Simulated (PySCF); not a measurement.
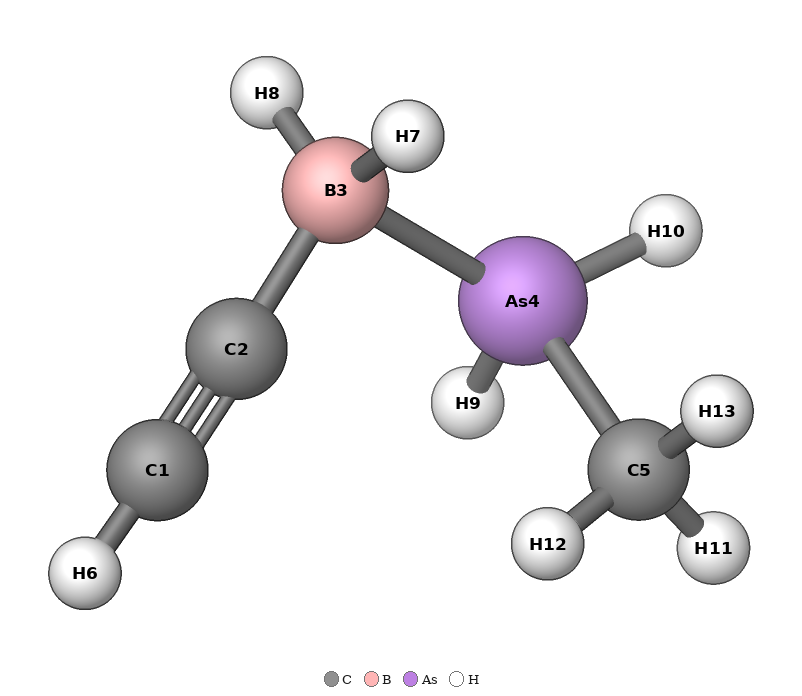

The computed structure is the end point of a GFN2-xTB optimisation. No frequency run is at hand to confirm it as a minimum. Level of theory: delta-SCF UKS SCAN, pcX-2 on the ionised atom, pcseg-1 elsewhere, spin-free X2C (PySCF 2.14.0).

Give the core-electron binding energies (to vacuum) of C1 1s, C2 1s, B3 1s, C5 1s.

```json
{"atom": "C1", "level": "1s", "binding energy (eV)": "289.3"}
{"atom": "C2", "level": "1s", "binding energy (eV)": "289.5"}
{"atom": "B3", "level": "1s", "binding energy (eV)": "194.4"}
{"atom": "C5", "level": "1s", "binding energy (eV)": "291.1"}
```

The geometry is semi-empirical. Around As, B such bond lengths and angles can be off by a tenth of an ångström or more and by several degrees, and values that hang on the shape move with them.

Cost: the PySCF run behind this (13 atoms in its input) took 75 s of wall time on one thread of Arm Neoverse N1, with a peak memory of 0.7 GiB. The host was shared with other jobs.
